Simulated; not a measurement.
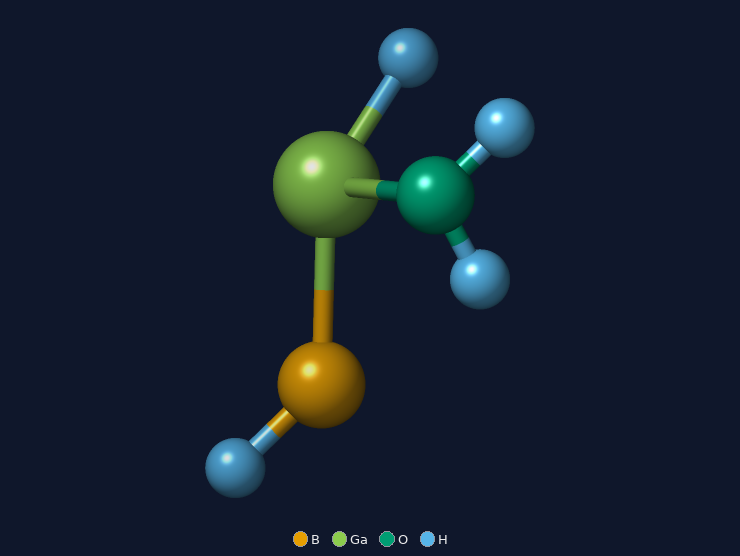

The computed structure is the end point of a PBE0-D4/def2-TZVP optimisation. No frequency run is at hand to confirm it as a minimum. Level of theory: RKS PBE0-D4/def2-TZVPP.

What does the calculation give?

The species is BGaH₄O.
- HOMO energy (Kohn–Sham orbital): −4.85 eV
- LUMO energy (Kohn–Sham orbital): −2.49 eV
- HOMO–LUMO gap: 2.36 eV
- dispersion correction: −9.0 kJ/mol

Run time: the PBE0-D4/def2-TZVPP run behind this (7 atoms in its input) took 2.8 s (wall time) on 2 threads of Arm Neoverse V1. The host was shared, so the time is rough. The program was a development build.
